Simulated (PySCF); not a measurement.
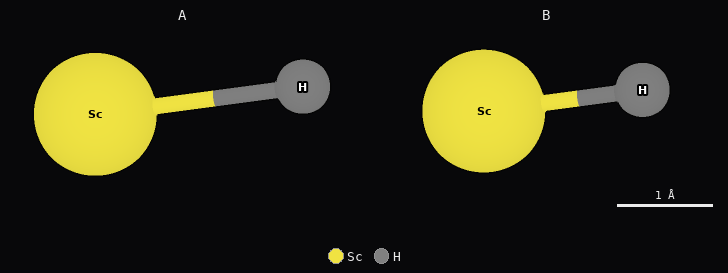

Two geometries of ScH, drawn at one scale. One is the start of a relaxation, the other its converged end. A ball-and-stick model, seen at a tilt.

Level of theory: PBE0-D3(BJ)/def2-SVP geometry optimisation, gas phase (PySCF). 

> Which geometry has the lower energy?

Structure B is the relaxed one. The start comes from GFN2-xTB. After 5 geometry steps the energy has fallen by 17.8 kcal/mol. The largest force component goes from 2.1 to 0.0029 eV/Å. The largest moves after the best rigid fit, 0.27 Å, are those of Sc and H atoms. Largest moves by element: Sc 0.27 Å, H 0.27 Å. Near-neighbour distances that change, for instance: H–Sc 2.280 → 1.743 Å. The run took of the order of 1.7 core-seconds on a shared host.
